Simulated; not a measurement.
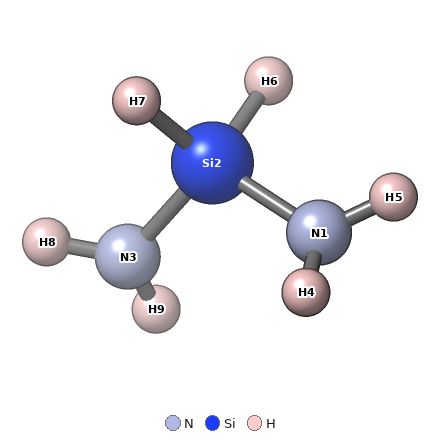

The system is H₆N₂Si, SMILES N[SiH2]N; the picture shows the reference structure. First axis: dihedral N1–Si2–N3–H8. Second axis: dihedral H4–N1–Si2–N3. Nothing is relaxed (all other coordinates rigid). The grid has 8 × 8 points. Points are written as (first, second). All energies are given in kJ/mol relative to the lowest grid point. Energies and slopes of some neighbouring points disagree (a jump in structure or state, or too coarse a mesh). Method: RKS wB97X-V/def2-SVP.

Its coordinates:

```xyz
9

N    -0.8093    0.1353   -1.2163
Si    0.4262    0.3675   -0.0330
N     0.1616   -0.7428    1.2623
H    -0.9668   -0.7671   -1.6527
H    -1.1223    0.9012   -1.8025
H     0.3375    1.8301    0.2844
H     1.8396    0.0899   -0.4493
H     0.9353   -1.0964    1.8140
H    -0.7133   -0.7641    1.7759
```

Range: dihedral N1–Si2–N3–H8 from −180 to 135°; dihedral H4–N1–Si2–N3 from −180 to 135°.

What will the energy surface look like?

The lowest grid point is at (135°, −45°). Some other grid points that lie below all their computed neighbours, which need not make them true minima: (−45°, −45°) (2.2 kJ/mol higher); (135°, 135°) (3.5 kJ/mol higher); (−45°, 135°) (6.7 kJ/mol higher). The highest grid point, (−135°, −180°), lies 33.4 kJ/mol above the lowest.

```csv
"dihedral H4–N1–Si2–N3 ↓, dihedral N1–Si2–N3–H8 →",−180,−135,−90,−45,0,45,90,135
135,11.6,30.8,21.8,6.7,15.4,29.5,20.6,3.5
90,9.4,27.5,26.8,12.6,13.3,26.8,25.9,9.3
45,24.3,31.6,32.8,29.2,28.7,31.1,31.8,25.6
0,24.1,32.0,25.0,20.9,29.1,31.8,24.1,17.5
−45,6.7,25.3,16.9,2.2,11.1,26.2,17.4,0.0
−90,8.2,25.5,24.9,10.6,11.5,26.4,26.3,9.3
−135,24.2,30.4,31.6,27.9,27.2,30.9,32.6,26.6
−180,26.3,33.4,26.1,21.7,29.3,32.5,25.7,19.5
```

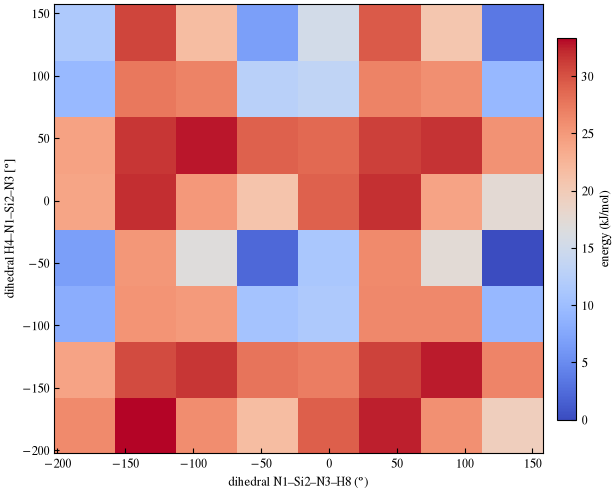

Drawn: one coloured cell a grid point.

The whole map (64 points run) took 11 min on 1 thread of Intel(R) Xeon(R) Platinum 8259CL CPU @ 2.50GHz (Skylake/Cascade Lake), with other jobs on the host.
